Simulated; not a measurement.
**ClFH₂Si···H₂···H₂O: density, localisation and related maps**

The calculation's input:

```
crystal:
  periodic: [false, false, false]
  atoms:
    - {symbol: Si, position_ang: [-1.037841, 1.205417, -0.393660]}
    - {symbol: H, position_ang: [1.170360, -2.581277, -1.636819]}
    - {symbol: H, position_ang: [-0.491996, 0.151615, -1.260359]}
    - {symbol: H, position_ang: [-2.077695, 2.023192, -1.050286]}
    - {symbol: Cl, position_ang: [0.445911, 2.483020, 0.195004]}
    - {symbol: H, position_ang: [0.188737, -0.795391, 1.749102]}
    - {symbol: F, position_ang: [-1.712489, 0.565394, 0.902787]}
    - {symbol: H, position_ang: [1.128861, -2.196041, -0.996857]}
    - {symbol: O, position_ang: [0.878806, -0.752118, 1.081923]}
    - {symbol: H, position_ang: [1.507348, -0.103811, 1.409066]}
basis:
  gaussian: {orbitals: def2-TZVPP}
hamiltonian: {xc: pbe0, dispersion: d4}
output: {orbitals: {seedname: orbitals}}
```

Command:

```sh
dft run in.yaml --threads 4 --pin off --events-out ev --progress --plain --max-ram 9574MiB
```

The product side of a reaction path; geometry: PBE0-D4/def2-TZVP.

Theory: RKS PBE0-D4/def2-TZVPP.

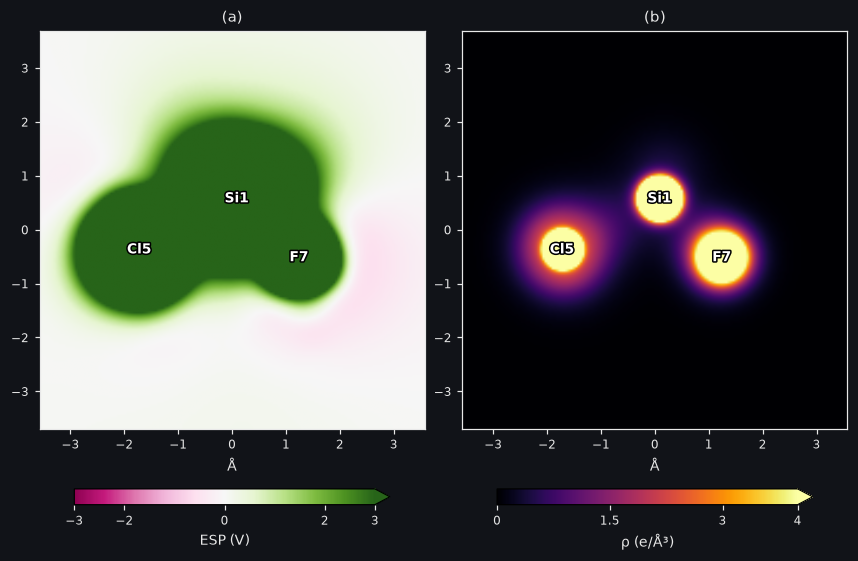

Figure 1. (a) electrostatic potential; (b) electron density on the plane of atoms Cl5, Si1 and F7.

Interpret the plot.

Atoms in the plane: Si, Cl and F. Si–F (1.60 Å): the density is about 1.2 e/Å³ at the midpoint. Si–Cl (2.04 Å): ρ is about 0.93 e/Å³ halfway. Outside the dense part of the complex the potential is most negative (−0.6 V) near F7.

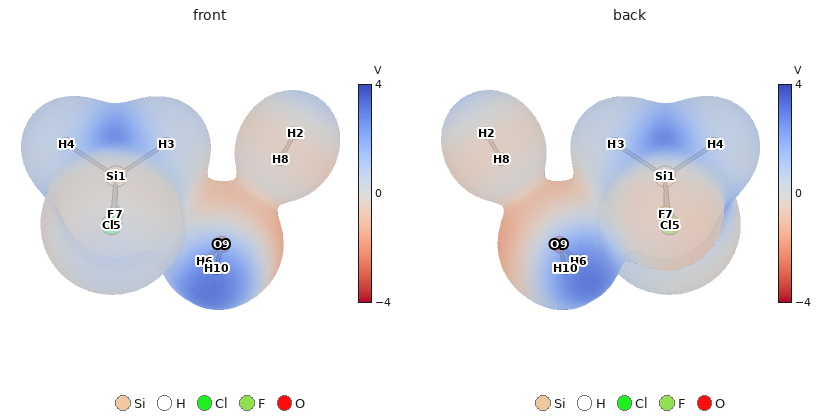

Figure 2. The molecular electrostatic potential painted on the density surface at 0.004 e/bohr³, seen from the front and from behind; the colour scale runs from red (negative) to blue (positive).

Describe the electrostatic potential map.

The most negative region (about −1.4 V) lies over O9, the most positive (about +3.2 V) over H6 and H10. O9 is a likely acceptor of a hydrogen bond.

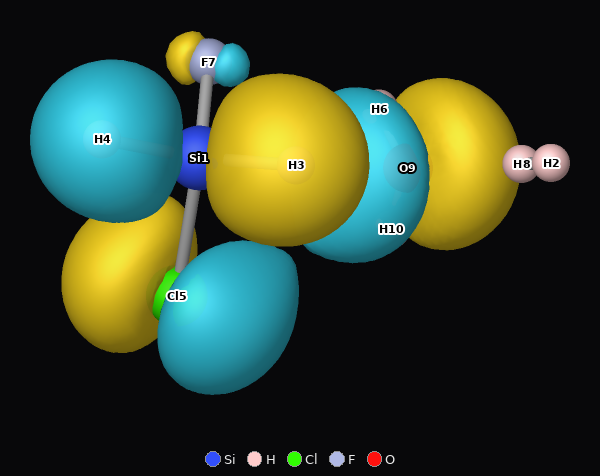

Figure 3. The HOMO−1 at ±0.08 Å⁻³ᐟ² (yellow and cyan are the two phases), seen from one side.

Where does this orbital lie, and at what energy?

By Hirshfeld shares it lies mainly on O9 (about 40 %), Cl5 (about 20 %), Si1 (about 15 %), H3 (about 10 %) and H4 (about 10 %). Its energy is −9.21 eV.

Run time: the PBE0-D4/def2-TZVPP run behind this (10 atoms in its input) needed 2.4 s of wall time on 4 threads of Arm Neoverse V1. The host was shared, so the time is rough. The program was a development build.
